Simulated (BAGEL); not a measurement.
# CH3ClGe (SMILES [CH3][Ge][Cl]) at HF/STO-3G (density fitting with qzvpp-jkfit)

Aim: the vertical ionisation energy of CH3ClGe at HF/STO-3G (density fitting with qzvpp-jkfit), from 2 runs. 

The results are computed with BAGEL 1.2.2.

### 1 The molecule

The species is CH3ClGe (6 atoms), meant as a singlet with charge 0. As SMILES, `[CH3][Ge][Cl]`. The coordinates come from a PBE0-D4/def2-TZVP relaxation.

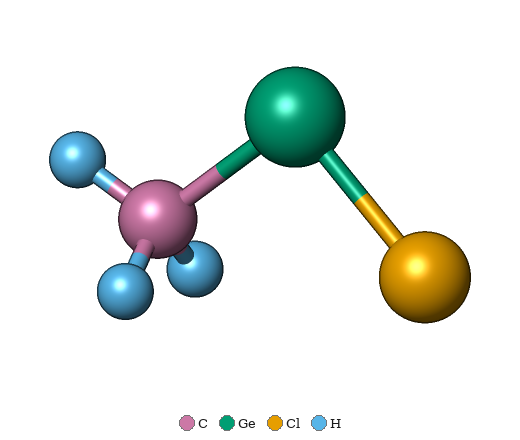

The structure, seen from a chosen angle (carbon pink, germanium teal, chlorine amber, hydrogen blue).

### 2 The energy at HF/STO-3G (density fitting with qzvpp-jkfit)

calc.json reads:

```json
{ "bagel": [

{
  "title": "molecule",
  "basis": "sto-3g",
  "df_basis": "qzvpp-jkfit",
  "angstrom": true,
  "geometry": [
    { "atom": "C", "xyz": [      -0.360100,       0.453000,      -0.235800 ] },
    { "atom": "Ge", "xyz": [       1.405300,       0.063600,       0.581100 ] },
    { "atom": "Cl", "xyz": [       1.099300,      -2.105300,       0.776300 ] },
    { "atom": "H", "xyz": [      -0.475600,       1.516600,      -0.454300 ] },
    { "atom": "H", "xyz": [      -1.154600,       0.132300,       0.445100 ] },
    { "atom": "H", "xyz": [      -0.472200,      -0.124300,      -1.158500 ] }
  ]
},

{
  "title": "hf"
},

{
  "title": "print",
  "file": "orbitals.molden",
  "orbitals": true
}

]}
```

The run is started by

```bash
$ BAGEL_NUM_THREADS=1 BAGEL calc.json > calc.out
```

What it wrote:

```text
* using 1 threads per process

  ===============================================================
  ===============================================================

  *** Geometry ***

  { "atom" : "C", "xyz" : [     -0.680490,      0.856046,     -0.445597 ] },
  { "atom" : "Ge", "xyz" : [      2.655632,      0.120187,      1.098120 ] },
  { "atom" : "Cl", "xyz" : [      2.077376,     -3.978440,      1.466994 ] },
  { "atom" : "H", "xyz" : [     -0.898754,      2.865959,     -0.858503 ] },
  { "atom" : "H", "xyz" : [     -2.181878,      0.250011,      0.841117 ] },
  { "atom" : "H", "xyz" : [     -0.892329,     -0.234893,     -2.189248 ] },

  Number of auxiliary basis functions:      523

  Since a DF basis is specified, we compute 2- and 3-index integrals:
    o Being stored without compression. Storage requirement is 0.005 GB

  Number of basis functions:       35
  Number of electrons      :       58

    * METHOD: MOLECULE                             0.19

  *** RHF ***

  === Nuclear Repulsion ===
   236.6079907662

      * DIIS with orbital gradients will be used.

  === RHF iteration (sto-3g) ===
      0      -2545.48545618          0.00599760           0.03
      1      -2545.51614068          0.00119293           0.03
      2      -2545.51720243          0.00034410           0.04
      3      -2545.51731949          0.00007543           0.04
      4      -2545.51732472          0.00002380           0.04
      5      -2545.51732525          0.00000433           0.04
      6      -2545.51732527          0.00000117           0.04
      7      -2545.51732528          0.00000032           0.04
      8      -2545.51732528          0.00000011           0.04
      9      -2545.51732528          0.00000002           0.04
     10      -2545.51732528          0.00000000           0.04
    * SCF iteration converged.

    * Permanent dipole moment:
           (    0.070052,    -1.175215,     0.206910) a.u.

    * METHOD: HF                                   0.53

    * METHOD: PRINT                                0.00

  ===============================================================
```

It took 0.89 s on 1 thread of Arm Neoverse V2, shared host; peak memory 0.083 GiB.

### 3 The doublet cation at the same level

job.json reads:

```json
{ "bagel" : [

{
  "title" : "molecule",
  "basis" : "sto-3g",
  "df_basis" : "qzvpp-jkfit",
  "angstrom" : true,
  "geometry" : [
    { "atom" : "C", "xyz" : [      -0.360100,       0.453000,      -0.235800 ] },
    { "atom" : "Ge", "xyz" : [       1.405300,       0.063600,       0.581100 ] },
    { "atom" : "Cl", "xyz" : [       1.099300,      -2.105300,       0.776300 ] },
    { "atom" : "H", "xyz" : [      -0.475600,       1.516600,      -0.454300 ] },
    { "atom" : "H", "xyz" : [      -1.154600,       0.132300,       0.445100 ] },
    { "atom" : "H", "xyz" : [      -0.472200,      -0.124300,      -1.158500 ] }
  ]
},

{
  "title" : "uhf",
  "charge" : 1,
  "nopen" : 1
},

{
  "title" : "print",
  "file" : "orbitals.molden",
  "orbitals" : true
}

]}
```

The run is started by

```bash
$ BAGEL_NUM_THREADS=1 BAGEL job.json > job.out
```

What it wrote:

```text
* using 1 threads per process

  ===============================================================
  ===============================================================

  *** Geometry ***

  { "atom" : "C", "xyz" : [     -0.680490,      0.856046,     -0.445597 ] },
  { "atom" : "Ge", "xyz" : [      2.655632,      0.120187,      1.098120 ] },
  { "atom" : "Cl", "xyz" : [      2.077376,     -3.978440,      1.466994 ] },
  { "atom" : "H", "xyz" : [     -0.898754,      2.865959,     -0.858503 ] },
  { "atom" : "H", "xyz" : [     -2.181878,      0.250011,      0.841117 ] },
  { "atom" : "H", "xyz" : [     -0.892329,     -0.234893,     -2.189248 ] },

  Number of auxiliary basis functions:      523

  Since a DF basis is specified, we compute 2- and 3-index integrals:
    o Being stored without compression. Storage requirement is 0.005 GB

  Number of basis functions:       35
  Number of electrons      :       58

    * METHOD: MOLECULE                             0.20

  *** Open-shell HF ***

  === Nuclear Repulsion ===
   236.6079907662

      * DIIS with orbital gradients will be used.

  === UHF iteration (sto-3g) ===
      0      -2545.19158311          0.01978396           0.08
      1      -2545.26959413          0.00593007           0.08
      2      -2545.27659371          0.00199336           0.08
      3      -2545.27775883          0.00097092           0.08
      4      -2545.27844023          0.00037626           0.08
      5      -2545.27858872          0.00021235           0.07
      6      -2545.27865651          0.00007749           0.06
      7      -2545.27866889          0.00004102           0.05
      8      -2545.27867354          0.00001369           0.06
      9      -2545.27867401          0.00000545           0.08
     10      -2545.27867407          0.00000279           0.08
     11      -2545.27867408          0.00000134           0.08
     12      -2545.27867409          0.00000050           0.08
     13      -2545.27867409          0.00000025           0.08
     14      -2545.27867409          0.00000014           0.08
     15      -2545.27867409          0.00000003           0.08
     16      -2545.27867409          0.00000001           0.08
     17      -2545.27867409          0.00000001           0.08
    * SCF iteration converged.

    * S^2 (UHF) is 0.7644

    * Permanent dipole moment:
           (   -0.261182,    -1.857589,     0.166759) a.u.

    * METHOD: UHF                                  1.46

    * METHOD: PRINT                                0.00

  ===============================================================
```

Run time: 1.8 s. Hardware: 1 thread of Arm Neoverse V2, shared host; peak memory 0.083 GiB.

### 4 Summary of results

At HF/STO-3G (density fitting with qzvpp-jkfit):

| quantity | value |
| --- | --- |
| singlet CH3ClGe: total energy | -2545.51733 Eh |
| singlet CH3ClGe: dipole moment | 3.04 D |
| singlet CH3ClGe: HOMO energy | -7.03 eV |
| singlet CH3ClGe: LUMO energy | 3.88 eV |
| singlet CH3ClGe: HOMO–LUMO gap | 10.91 eV |
| doublet cation: total energy | -2545.27867 Eh |
| doublet cation: ⟨S²⟩ | 0.764 |
| vertical ionisation energy (to the doublet cation) | 6.494 eV |

In words: Removing an electron at fixed nuclei costs 6.49 eV (627 kJ/mol). The negative HOMO energy of the first species, 7.03 eV, lies 0.54 eV above that difference. In a minimal basis such a difference can be off by several eV, whatever the method.
